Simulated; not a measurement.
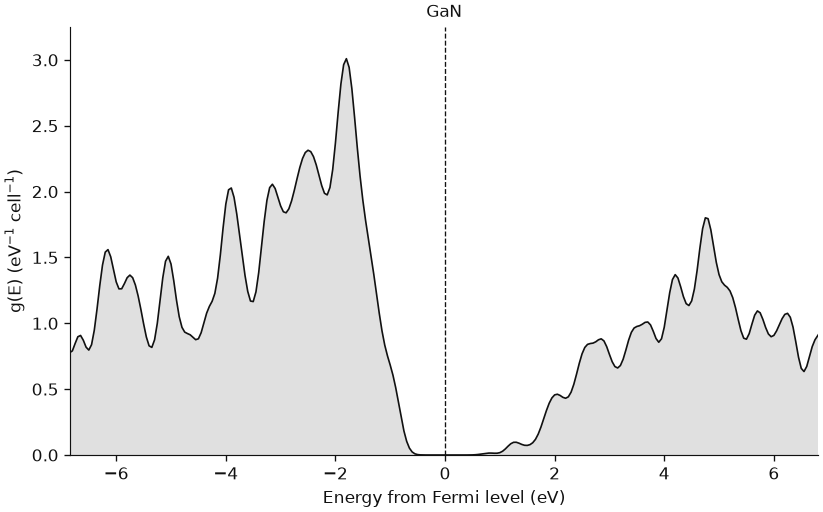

Density of states. Energies are counted from the Fermi level. The curve is built from the levels of the k mesh with Gaussians 0.3 eV wide, which also blur the band edges.

System: GaN, space group P6_3/mmc (No. 194), 4 atoms in the cell, NiAs type, hydrostatic strain −1.7%.

```yaml
crystal:
  lattice:
    - [2.91735, 0.00000, 0.00000]
    - [-1.45868, 2.52650, 0.00000]
    - [0.00000, 0.00000, 4.94837]
  atoms:
    - { symbol: Ga, position: [0.00000, 0.00000, 0.00000] }
    - { symbol: Ga, position: [0.00000, 0.00000, 0.50000] }
    - { symbol: N, position: [0.33333, 0.66667, 0.25000] }
    - { symbol: N, position: [0.66667, 0.33333, 0.75000] }
```

Computed with an electronic-structure code: DFT, PBE, plane waves, PAW, no spin polarisation, 12×12×6 k mesh, 420 eV cutoff, Fermi-Dirac smearing of 0.02 eV.

Metal or insulator, going by the density of states?

Answer. There is a gap; over the k points computed it is 1.65 eV (indirect; the smallest direct gap is 2.35 eV).

Where is the tallest peak of the filled states in the window?

Answer. Within the window shown, the tallest peak of the filled states lies 1.0 eV under the valence-band top, at about 3 states per eV and cell.

The cell is at 22 GPa in this functional.

Timing: the PBE single point behind this (4 atoms in its input) took 1.3 s of wall time on 4 threads (processor not recorded). The program was a development build.
